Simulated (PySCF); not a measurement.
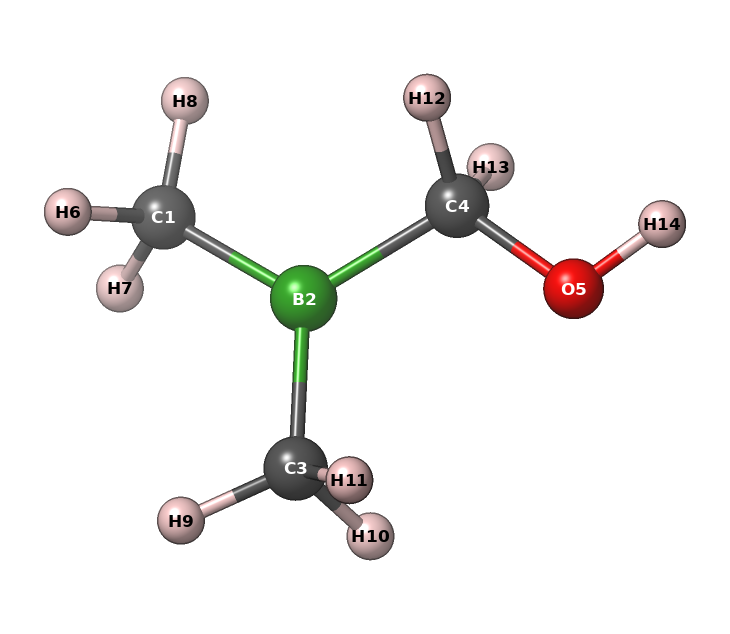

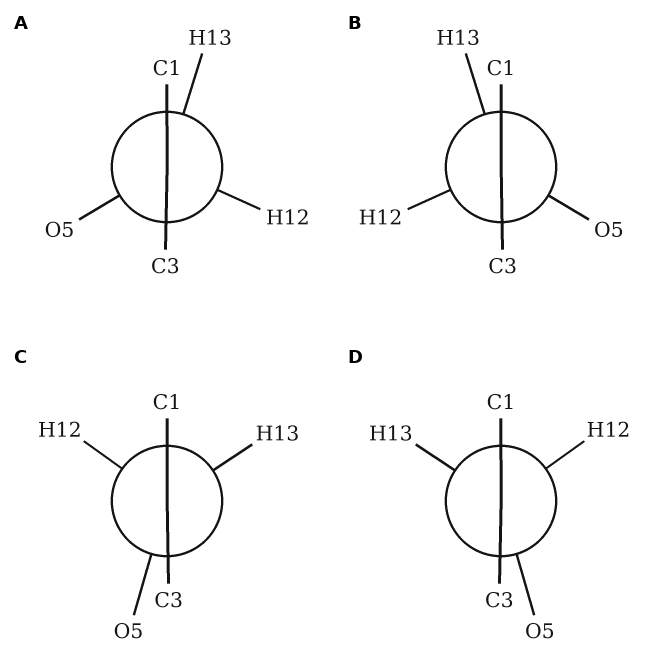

Distant atoms are faded towards the background colour. Bonds that would overlap in a projection are set slightly apart. The geometry was computed by an optimisation with PBE0-D3(BJ)/def2-SVP. No frequency run is at hand to confirm it as a minimum.

Which Newman projection shows the view along B2–C4, with B2 in front?

D. The torsion angle C1–B2–C4–O5 is 179°, antiperiplanar (anti).

Timing: the PBE0-D3(BJ)/def2-SVP geometry optimisation behind this (14 atoms in its input) needed 25 s (wall time) on one thread of Arm Neoverse V1, with a peak memory of 0.48 GiB. The host was shared with other jobs, which can slow a run.
